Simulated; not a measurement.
# Ta2C: a trial structure relaxed

Aim: relax a trial structure of Ta2C and see where it ends.

Program: an electronic-structure code. Level of theory: DFT PBE, scalar-relativistic, plane waves, PAW. These are calculated values, not measurements.

**1. Starting point**

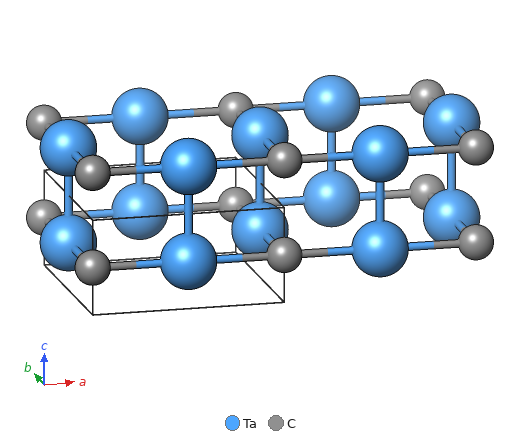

Start, viewed slightly off an axis; tantalum blue, carbon grey. 2×1×2 cells are drawn. Atoms on the faces are drawn again on the opposite ones.

Structure file:

```xyz
3
Lattice="4.5507 0.0000 0.0000 0.0000 4.5507 0.0000 0.0000 0.0000 2.2613" Properties=species:S:1:pos:R:3 pbc="T T T"
Ta    0.0000    2.2754    1.1307
Ta    2.2754    0.0000    1.1307
C     0.0000    0.0000    1.1307
```

The cell is invented: random cell by space group and Wyckoff sites (P4/mmm, No. 123). Lengths come from tabulated atomic sizes and are only a guess.

**2. The guess as it stands, on a coarse mesh**

Input file input.yaml:

```yaml
crystal:
  lattice:
    - [4.55072581, 0.0, 0.0]
    - [0.0, 4.55072581, 0.0]
    - [0.0, 0.0, 2.2613427]
  atoms:
    - { symbol: Ta, position: [0.0, 0.5, 0.5] }
    - { symbol: Ta, position: [0.5, 0.0, 0.5] }
    - { symbol: C, position: [0.0, 0.0, 0.5] }
basis:
  ecutwfc: 420
kpoints:
  mp_grid: { grid: [4, 4, 8] }
hamiltonian:
  xc: pbe
scf:
  occupations: { method: gaussian, width: 0.1 }
  lower_state_search: "off"
output:
  forces: true
  stress: true
  eigenvalues: true
```

Command:

```console
$ dft run input.yaml --threads 1 --pin off --max-ram 2560MiB --backend cpu --events-out ev --progress --plain --runs-dir out
```

The program printed, cut to the lines that bear on the results:

```text
[...]
SCF converged after 6 iterations
Free energy (F): -20109.982026 eV
[...]
E sigma→0 (E₀):  -20109.979687 eV
Entropy (-TS):   -0.004677 eV (-1.559 meV/atom)
Fermi energy:    15.618009 eV
[...]
--- Forces (eV/Å), atoms counted from 1 ---
  atom   1  Ta     0.00000000     0.00000000     0.00000000
  atom   2  Ta    -0.00000000    -0.00000000    -0.00000000
  atom   3  C      0.00000000     0.00000000     0.00000000
[...]
--- Stress (GPa, compression-positive) ---
      -18.968177      -0.000000      -0.000000
       -0.000000     -18.968177      -0.000000
       -0.000000      -0.000000      89.787197
  P = ⅓ Tr σ = 17.2836 GPa (172.836 kbar)
--- Band table (eV; the first three rows and the last of 30) ---
  k-point 0: bands = ["-52.0879", "-52.0646", "-18.7775", "-18.7775", "-18.5085", "-18.5085", "-16.0873", "-16.0629", "2.7328", "10.4816", "11.8081", "12.0321", "12.9212", "12.9759", "12.9759", "17.8670", "19.8812", "21.0864", "21.0864"]
[...]
```

It took 1.8 s on 1 thread of Intel Xeon at 2.70GHz, shared host; peak memory 0.33 GiB.

The probe gives pressure 17.3 GPa, largest force 0.00 eV/Å, gap on this mesh none (metal). A cheap, loose relaxation comes first.

**3. A loose first relaxation**

input.yaml: that of step 2 with these lines changed.

```diff
@@ -22 +22,6 @@
   eigenvalues: true
+relax:
+  adjacent_minimum: "off"
+  f_tol: 0.04
+  max_steps: 70
+  cell: { stress_tol: 0.4 }
```

Command:

```console
$ dft run input.yaml --threads 1 --pin off --max-ram 2560MiB --backend cpu --events-out ev --progress --plain --runs-dir out
```

The program printed:

```text
Warning: RAYON_NUM_THREADS=1 ignored (pool sized by the plan → 1); use --threads N
Engine: dft, x86_64-unknown-linux-gnu
Pseudopotentials: kind: paw
Pseudopotential: Ta, paw, valence charge 13, recommended cutoff 420 eV (normal), Ta.paw
Pseudopotential: C, paw, valence charge 4, recommended cutoff 420 eV (normal), C.paw
Functional definition: PBE
  parameter kappa = 0.804
  parameter beta = 0.06672455060314922
  exchange = pbe_x(kappa = kappa, mu = beta*pi^2/3)
  correlation = pbe_c(beta = beta)
Crystal: 3 atoms, lattice volume = 46.830 Å³
Basis set: ecut = 420 eV, 943 PW (Γ), exchange–correlation on 64×64×32 points (8 copies of the dense FFT grid, shifted against one another)
Bands: 19, of which v1, the nominal top of the filled ones, is band 15 counted from 1 (14 counted from 0)
Symmetry: 16 space group operations
Space group: P4/mmm (ITA 123), of the structure as read, at distance tolerance 3.6e-5 Å
k-points: 30 of 128
Non-local potential: Ta, projectors of the file, l = 0: 3, l = 1: 2, l = 2: 2, l = 3: 1
Non-local potential: C, projectors of the file, l = 0: 2, l = 1: 2, l = 2: 1
PAW form: soft (Blöchl's): semilocal exchange-correlation on the pseudo side does not see the compensation charge
PAW one-centre angular grid: Ta, 590 points (default); XC on 64 Gauss nodes
PAW one-centre angular grid: C, 110 points (default); XC on 64 Gauss nodes
Initial density: superposition of atomic densities (neutral atoms: chi_scale 0, normalization atom), corrected by the library's trained network
Initial wavefunctions: pseudopotential atomic-orbital guess
Functional: x = pbe(κ = 0.804, μ = 0.2195149727645171), c = pbe(β = 0.06672455060314922)
SCF iter   1: F=—  HF=-20109.988982 eV  |F-HF|=—  |Δ(HF+E_count)|=         —  Δρ=8.76e-3  dr2=4.12e-2  ethr=1.77e-3  ⟨swp⟩=5.3  Hψ=2702  notcnv=0
preconditioner: auto → none  [insulator: Δε(μ)=0.162 eV  Ē_g=6.036 eV  σ=0.100 eV  W_gap=0.73  n_scr=8 (ndim 8)  ℏωp=20.3 eV  f_vac=0.000  D(μ)=0.95/eV (n_scr^D=4)  ε∞_Penn≈12.3]
SCF iter   2: F=—  HF=-20109.981810 eV  |F-HF|=—  |Δ(HF+E_count)|=   7.17e-3  Δρ=3.54e-3  dr2=3.21e-3  ethr=1.37e-4  ⟨swp⟩=1.0  Hψ=815  notcnv=0
SCF iter   3: F=—  HF=-20109.981922 eV  |F-HF|=—  |Δ(HF+E_count)|=   1.13e-4  Δρ=8.14e-4  dr2=2.60e-4  ethr=1.07e-5  ⟨swp⟩=2.6  Hψ=927  notcnv=0
SCF iter   4: F=—  HF=-20109.981968 eV  |F-HF|=—  |Δ(HF+E_count)|=   4.60e-5  Δρ=2.34e-4  dr2=2.05e-5  ethr=8.65e-7  ⟨swp⟩=2.0  Hψ=724  notcnv=0
SCF iter   5: F=—  HF=-20109.982026 eV  |F-HF|=—  |Δ(HF+E_count)|=   5.77e-5  Δρ=3.20e-5  dr2=5.00e-7  ethr=6.82e-8  ⟨swp⟩=2.1  Hψ=760  notcnv=0
SCF iter   6: F=-20109.982026 eV  HF=-20109.982026 eV  |F-HF|=3.89e-9  |Δ(HF+E_count)|=   2.34e-8  Δρ=6.29e-6  dr2=7.45e-9  ethr=3.33e-10  ⟨swp⟩=6.4  Hψ=2590  notcnv=0
SCF 1 converged in 6 iterations: F = -20109.982026 eV  dr2 = 7.45e-9
relax step   1: F+E_penalty+E_count = -20109.98202584 eV  Δ(F+E_penalty+E_count) = +0.000e0 eV  max|allowed force component| = 8.940e-29 eV/Å  Δτ_max = 0.0000 Å  P = +17.284 GPa  Ω = 46.830 Å³  (6 SCF iters, dr2 threshold 1.00e-7 eV, accepted)
Crystal: 3 atoms, lattice volume = 47.877 Å³
Basis set: ecut = 420 eV, 927 PW (Γ), exchange–correlation on 64×64×32 points (8 copies of the dense FFT grid, shifted against one another)
Initial density: handed on by an earlier stage of this run
Initial wavefunctions: those handed on with the density
iter 1 solved again at ethr=8.19e-4 eV; its pass at ethr=3.10e-3 eV (dr2=2.46e-1 eV) is discarded
SCF iter   1: F=—  HF=-20111.125198 eV  |F-HF|=—  |Δ(HF+E_count)|=         —  Δρ=1.70e-2  dr2=2.48e-1  ethr=8.19e-4  ⟨swp⟩=1.0  Hψ=3753  notcnv=0
preconditioner: auto → none  [metal: Δε(μ)=0.011 eV  Ē_g=5.910 eV  σ=0.100 eV  W_gap=0.06  n_scr=8 (ndim 8)  ℏωp=20.1 eV  f_vac=0.000  D(μ)=2.56/eV (n_scr^D=22)]
SCF iter   2: F=—  HF=-20111.065975 eV  |F-HF|=—  |Δ(HF+E_count)|=   5.92e-2  Δρ=4.64e-3  dr2=1.90e-2  ethr=8.19e-4  ⟨swp⟩=2.5  Hψ=802  notcnv=0
SCF iter   3: F=—  HF=-20111.062378 eV  |F-HF|=—  |Δ(HF+E_count)|=   3.60e-3  Δρ=1.11e-3  dr2=5.41e-4  ethr=6.34e-5  ⟨swp⟩=1.8  Hψ=801  notcnv=0
SCF iter   4: F=—  HF=-20111.062367 eV  |F-HF|=—  |Δ(HF+E_count)|=   1.14e-5  Δρ=4.93e-4  dr2=6.38e-5  ethr=1.80e-6  ⟨swp⟩=2.4  Hψ=889  notcnv=0
SCF iter   5: F=—  HF=-20111.062397 eV  |F-HF|=—  |Δ(HF+E_count)|=   3.02e-5  Δρ=6.51e-5  dr2=2.95e-6  ethr=2.13e-7  ⟨swp⟩=2.0  Hψ=761  notcnv=0
SCF iter   6: F=-20111.062397 eV  HF=-20111.062397 eV  |F-HF|=4.73e-8  |Δ(HF+E_count)|=   3.83e-8  Δρ=1.68e-5  dr2=1.18e-7  ethr=1.00e-9  ⟨swp⟩=6.3  Hψ=2481  notcnv=0
SCF 2 converged in 6 iterations: F = -20111.062397 eV  dr2 = 1.18e-7
relax step   2: F+E_penalty+E_count = -20111.06239671 eV  Δ(F+E_penalty+E_count) = -1.080e0 eV  max|allowed force component| = 8.415e-30 eV/Å  Δτ_max = 0.0000 Å  P = +6.359 GPa  Ω = 47.877 Å³  energy of the carried Pulay correction = -6.669e-4 eV  (6 SCF iters, dr2 threshold 3.00e-7 eV, accepted)
Crystal: 3 atoms, lattice volume = 46.409 Å³
Basis set: ecut = 420 eV, 881 PW (Γ), exchange–correlation on 64×64×32 points (8 copies of the dense FFT grid, shifted against one another)
iter 1 solved again at ethr=1.53e-3 eV; its pass at ethr=3.10e-3 eV (dr2=4.60e-1 eV) is discarded
SCF iter   1: F=—  HF=-20111.945444 eV  |F-HF|=—  |Δ(HF+E_count)|=         —  Δρ=2.56e-2  dr2=4.62e-1  ethr=1.53e-3  ⟨swp⟩=1.0  Hψ=3891  notcnv=0
preconditioner: auto → Kerker (q_TF=auto, 2.537 Å⁻¹)  [metal: Δε(μ)=0.074 eV  Ē_g=6.001 eV  σ=0.100 eV  W_gap=0.39  n_scr=10 (ndim 8)  ℏωp=20.4 eV  f_vac=0.000  D(μ)=2.20/eV (n_scr^D=22)]
SCF iter   2: F=—  HF=-20111.845026 eV  |F-HF|=—  |Δ(HF+E_count)|=   1.00e-1  Δρ=1.05e-2  dr2=6.47e-2  ethr=1.53e-3  ⟨swp⟩=2.2  Hψ=855  notcnv=0
SCF iter   3: F=—  HF=-20111.824501 eV  |F-HF|=—  |Δ(HF+E_count)|=   2.05e-2  Δρ=3.63e-3  dr2=8.03e-3  ethr=2.16e-4  ⟨swp⟩=1.0  Hψ=779  notcnv=0
SCF iter   4: F=—  HF=-20111.821827 eV  |F-HF|=—  |Δ(HF+E_count)|=   2.67e-3  Δρ=6.46e-4  dr2=2.06e-4  ethr=2.68e-5  ⟨swp⟩=2.9  Hψ=989  notcnv=0
SCF iter   5: F=—  HF=-20111.821691 eV  |F-HF|=—  |Δ(HF+E_count)|=   1.36e-4  Δρ=1.42e-4  dr2=2.02e-5  ethr=6.88e-7  ⟨swp⟩=2.1  Hψ=724  notcnv=0
SCF iter   6: F=—  HF=-20111.821688 eV  |F-HF|=—  |Δ(HF+E_count)|=   3.00e-6  Δρ=5.86e-5  dr2=2.04e-6  ethr=6.74e-8  ⟨swp⟩=2.1  Hψ=737  notcnv=0
SCF iter   7: F=-20111.821688 eV  HF=-20111.821688 eV  |F-HF|=1.59e-7  |Δ(HF+E_count)|=   4.18e-7  Δρ=1.51e-5  dr2=2.15e-7  ethr=1.00e-9  ⟨swp⟩=6.7  Hψ=2558  notcnv=0
the search or the solves at the SCF's close seem to have found levels that the self-consistency loop had missed (the run counts 3). By its estimate they hold under 1e-12 electrons; where the run keeps them, the occupations were computed again with them
SCF 3 converged in 7 iterations: F = -20111.821688 eV  dr2 = 2.15e-7
relax step   3: F+E_penalty+E_count = -20111.82168772 eV  Δ(F+E_penalty+E_count) = -7.593e-1 eV  max|allowed force component| = 3.813e-30 eV/Å  Δτ_max = 0.0000 Å  P = +11.588 GPa  Ω = 46.409 Å³  energy of the carried Pulay correction = +1.039e-3 eV  (7 SCF iters, dr2 threshold 3.00e-7 eV, accepted)
[... from here on, the SCF cycles and remarks between the steps are left out ...]
relax step   4: F+E_penalty+E_count = -20112.21990274 eV  Δ(F+E_penalty+E_count) = -3.982e-1 eV  max|allowed force component| = 1.906e-30 eV/Å  Δτ_max = 0.0000 Å  P = +4.808 GPa  Ω = 48.254 Å³  energy of the carried Pulay correction = -3.624e-4 eV  (6 SCF iters, dr2 threshold 3.00e-7 eV, accepted)
relax step   5: F+E_penalty+E_count = -20112.45247697 eV  Δ(F+E_penalty+E_count) = -2.326e-1 eV  max|allowed force component| = 8.940e-30 eV/Å  Δτ_max = 0.0000 Å  P = +4.987 GPa  Ω = 48.939 Å³  energy of the carried Pulay correction = -6.514e-4 eV  (6 SCF iters, dr2 threshold 3.00e-7 eV, accepted)
relax step   6: F+E_penalty+E_count = -20112.55601530 eV  Δ(F+E_penalty+E_count) = -1.035e-1 eV  max|allowed force component| = 9.861e-30 eV/Å  Δτ_max = 0.0000 Å  P = +0.747 GPa  Ω = 50.616 Å³  energy of the carried Pulay correction = -1.812e-3 eV  (6 SCF iters, dr2 threshold 3.00e-7 eV, accepted)
relax step   7: F+E_penalty+E_count = -20112.55909037 eV  Δ(F+E_penalty+E_count) = -3.075e-3 eV  max|allowed force component| = 3.024e-30 eV/Å  Δτ_max = 0.0000 Å  P = +0.328 GPa  Ω = 50.967 Å³  energy of the carried Pulay correction = -2.016e-3 eV  (6 SCF iters, dr2 threshold 3.00e-7 eV, accepted)
relax step   8: F+E_penalty+E_count = -20112.55988433 eV  Δ(F+E_penalty+E_count) = -7.940e-4 eV  max|allowed force component| = 5.259e-30 eV/Å  Δτ_max = 0.0000 Å  P = +0.118 GPa  Ω = 50.968 Å³  energy of the carried Pulay correction = -2.037e-3 eV  (6 SCF iters, dr2 threshold 3.00e-7 eV, accepted)
relax step   9: F+E_penalty+E_count = -20112.60116507 eV  Δ(F+E_penalty+E_count) = -4.128e-2 eV  max|allowed force component| = 2.097e-30 eV/Å  Δτ_max = 0.0000 Å  P = +0.746 GPa  Ω = 50.968 Å³  stress off target by 1.74e0 GPa  SCF on the basis re-selected at this cell (its energy is not comparable with the rows above)  (6 SCF iters)
relax step  10: F+E_penalty+E_count = -20112.60280779 eV  Δ(F+E_penalty+E_count) = -1.643e-3 eV  max|allowed force component| = 1.839e-30 eV/Å  Δτ_max = 0.0000 Å  P = +0.056 GPa  Ω = 51.275 Å³  energy of the carried Pulay correction = -2.586e-4 eV  (6 SCF iters, dr2 threshold 3.00e-7 eV, accepted)
iter 1 solved again at ethr=3.65e-8 eV; its pass at ethr=3.10e-3 eV (dr2=1.09e-5 eV) is discarded
SCF iter   1: F=—  HF=-20112.602978 eV  |F-HF|=—  |Δ(HF+E_count)|=         —  Δρ=2.20e-5  dr2=4.25e-8  ethr=3.65e-8  ⟨swp⟩=3.4  Hψ=4246  notcnv=0
preconditioner: auto → Kerker (q_TF=auto, 2.495 Å⁻¹)  [metal: Δε(μ)=0.055 eV  Ē_g=5.364 eV  σ=0.100 eV  W_gap=0.30  n_scr=10 (ndim 8)  ℏωp=19.4 eV  f_vac=0.000  D(μ)=3.04/eV (n_scr^D=30)]
SCF iter   2: F=—  HF=-20112.603111 eV  |F-HF|=—  |Δ(HF+E_count)|=   1.34e-4  Δρ=1.24e-5  dr2=1.99e-8  ethr=1.42e-10  ⟨swp⟩=2.2  Hψ=1033  notcnv=0
SCF iter   3: F=—  HF=-20112.603111 eV  |F-HF|=—  |Δ(HF+E_count)|=   3.59e-8  Δρ=2.55e-6  dr2=3.92e-9  ethr=6.62e-11  ⟨swp⟩=2.0  Hψ=756  notcnv=0
iter 4 did not close the SCF: its close was put off for the readings that it lacked (scf_convergence_deferred on its scf_iter line)
SCF iter   4: F=-20112.603111 eV  HF=-20112.603111 eV  |F-HF|=4.40e-10  |Δ(HF+E_count)|=  2.18e-10  Δρ=1.15e-6  dr2=6.97e-10  ethr=1.31e-11  ⟨swp⟩=1.2  Hψ=581  notcnv=0
iter 5 did not close the SCF: its close was put off for the readings that it lacked (scf_convergence_deferred on its scf_iter line)
SCF iter   5: F=-20112.603111 eV  HF=-20112.603111 eV  |F-HF|=7.28e-12  |Δ(HF+E_count)|=  2.91e-11  Δρ=1.33e-7  dr2=1.00e-11  ethr=2.32e-12  ⟨swp⟩=2.0  Hψ=724  notcnv=0
SCF iter   6: F=-20112.603111 eV  HF=-20112.603111 eV  |F-HF|=1.09e-11  |Δ(HF+E_count)|=  1.09e-11  Δρ=9.66e-8  dr2=6.11e-12  ethr=1.00e-12  ⟨swp⟩=2.1  Hψ=1437  notcnv=0
SCF 11 converged in 6 iterations: F = -20112.603111 eV  dr2 = 6.11e-12
relax step  11: F+E_penalty+E_count = -20112.60311129 eV  Δ(F+E_penalty+E_count) = -3.035e-4 eV  max|allowed force component| = 4.072e-30 eV/Å  Δτ_max = 0.0000 Å  P = +0.057 GPa  Ω = 51.275 Å³  stress off target by 2.79e-1 GPa  SCF on the basis re-selected at this cell (its energy is not comparable with the rows above)  (6 SCF iters)
basis re-selected at this cell: Δ(F+E_penalty+E_count) = -3.035e-4 eV, ΔP = +0.001 GPa vs the last step (what re-selecting the basis moved, of the pressure what is left beyond the Pulay correction that the steps carried, after the strain that the cell walked since its last selection, with what the two solves' SCF thresholds leave and, on support functions, any second-order correction that the steps lacked; it is no measure of the basis error at this ecutwfc). This SCF's stress stands 2.79e-1 GPa from its target on what of the cell is left free (relax.cell.stress_tol is 4.00e-1 GPa) and its largest allowed force component is 4.07e-30 eV/Å (relax.f_tol is 4.00e-2 eV/Å): within both
SCF converged after 6 iterations
Free energy (F): -20112.603111 eV
Harris-Foulkes:  -20112.603111 eV  (|F-HF|=1.09e-11)
Internal energy: -20112.587915 eV  (E = F + TS)
E sigma→0 (E₀):  -20112.595513 eV
Entropy (-TS):   -0.015196 eV (-5.065 meV/atom)
Fermi energy:    14.071348 eV
--- Per-component energies (eV) ---
  E_band       = -310.993567
  E_kinetic    = 814.621130
  E_local      = -1570.271550  (includes V_loc(G=0)·N_el)
  E_nonlocal   = 57.020938
  E_hartree    = 541.379704
  E_xc         = -482.056740
  E_vxc        = -463.706808  (∫ρ·V_xc dr)
  E_paw        = -16891.638970  (= ΣΔE_a)
  E_vpaw       = -231.416992  (= ΣTr[D̂ρ^β])
  E_aug_tail   = 0.000311  (compensation charges beyond the density's cutoff)
  E_ewald      = -2581.642739
  E_smearing   = -0.015196  (= −TS)
  E_closure    = 0.000000  (closes the sum)
  Σ components = -20112.603111   (vs F -20112.603111, Δ=0.00e0)
--- Forces (eV/Å), atoms counted from 1 ---
  atom   1  Ta    -0.00000000    -0.00000000     0.00000000
  atom   2  Ta    -0.00000000     0.00000000     0.00000000
  atom   3  C     -0.00000000    -0.00000000     0.00000000
  max |Σ_I F_I| component: 6.72e-30 eV/Å
--- Stress (GPa, compression-positive) ---
       -0.053996      -0.000000       0.000000
       -0.000000      -0.053996      -0.000000
        0.000000      -0.000000       0.279326
  P = ⅓ Tr σ = 0.0571 GPa (0.571 kbar)
--- Band table (eV; the first three rows and the last of 30) ---
  k-point 0: bands = ["-53.7037", "-53.6449", "-20.4759", "-20.4759", "-19.9811", "-19.9811", "-19.8755", "-19.7878", "1.7169", "8.9373", "11.6877", "11.6946", "12.1968", "12.7345", "12.7345", "15.8721", "16.6666", "16.6666", "17.7028"]
  k-point 1: bands = ["-53.6964", "-53.6377", "-20.4622", "-20.4622", "-19.9968", "-19.9704", "-19.9704", "-19.9018", "1.8839", "9.2830", "11.8048", "11.9533", "12.7146", "12.7146", "12.9635", "15.4149", "15.7802", "15.7802", "17.7555"]
  k-point 2: bands = ["-53.6787", "-53.6205", "-20.4290", "-20.4290", "-20.2812", "-20.1696", "-19.9445", "-19.9445", "2.3158", "10.0790", "12.0609", "12.1057", "12.5538", "12.5538", "14.5738", "14.5738", "15.1326", "15.3113", "16.7674"]
  k-point 29: bands = ["-53.6248", "-53.6248", "-20.5950", "-20.5950", "-20.4790", "-20.4418", "-19.8972", "-19.7929", "6.1150", "8.2682", "8.8743", "8.8743", "10.9832", "14.7161", "14.7161", "15.9832", "16.0695", "17.5938", "17.5938"]
--- Relaxed structure (9 steps of the walk, 9 accepted, 2 SCFs on fresh bases) ---
  F+E_penalty+E_count = -20112.60311129 eV   max|allowed force component| = 4.072e-30 eV/Å   (the final SCF, on the basis selected at the relaxed cell)
  cell:  # Å, volume = 51.2751 Å³
    - [4.232688244012137, -3.398434874752745e-33, -2.0284143954122245e-32]
    - [-3.398434874752745e-33, 4.232688244012137, -1.4513159554561753e-33]
    - [-9.596366970272228e-33, -7.2118665863200996e-34, 2.862025912337693]
  atoms:
    - { symbol: Ta, position: [4.4277641282226733e-35, 0.5, 0.49999999999999994] }
    - { symbol: Ta, position: [0.5, -1.1676953562792605e-33, 0.49999999999999994] }
    - { symbol: C, position: [-2.130809824866839e-34, 5.097439343757542e-34, 0.49999999999999994] }
```

Wall time 21 s (1 thread of Intel Xeon at 2.70GHz, shared host); peak memory 0.36 GiB.

Step by step:

```csv
step,energy from step 1 (eV/cell),largest force component (eV/Å),pressure (GPa),volume (Å³)
1,0.0000,0.0000,17.28,46.83
2,-1.0804,0.0000,6.36,47.88
3,-1.8397,0.0000,11.59,46.41
4,-2.2379,0.0000,4.81,48.25
5,-2.4705,0.0000,4.99,48.94
6,-2.5740,0.0000,0.75,50.62
7,-2.5771,0.0000,0.33,50.97
8,-2.5779,0.0000,0.12,50.97
9,-2.6191,0.0000,0.75,50.97
10,-2.6208,0.0000,0.06,51.28
11,-2.6211,0.0000,0.06,51.28
```

Step 1 is the start. Steps 9, 11 each repeat the geometry before them on a plane-wave basis chosen anew, so the energy can jump there without any move.

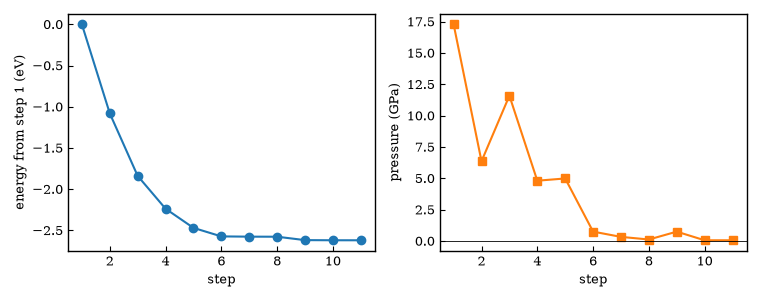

Energy and pressure along the relaxation.

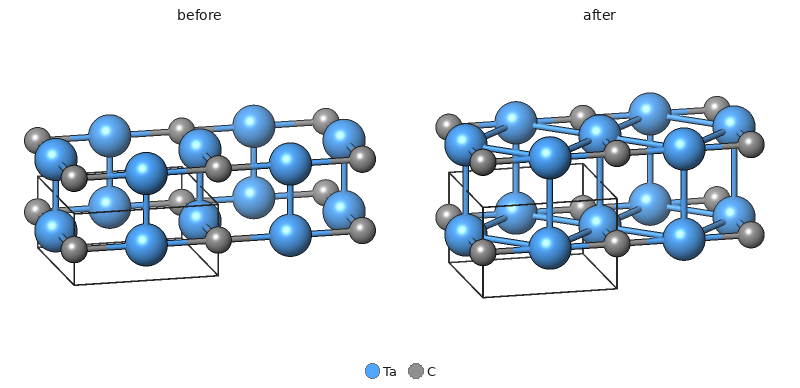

Before and after, at one scale.

|  | before | after | change |
| --- | --- | --- | --- |
| a (Å) | 4.551 | 4.233 | -7.0 % |
| b (Å) | 4.551 | 4.233 | -7.0 % |
| c (Å) | 2.261 | 2.862 | +26.6 % |
| volume (Å³/atom) | 15.61 | 17.09 | +9.5 % |
| shortest distance (Å) | 2.261 | 2.116 | -6.4 % |
| space group (0.01 Å) | P4/mmm | P4/mmm | same |

The run keeps the 16 symmetry operations of the start, so it could not have lowered the symmetry.

(Continued in part 2 of 2.)
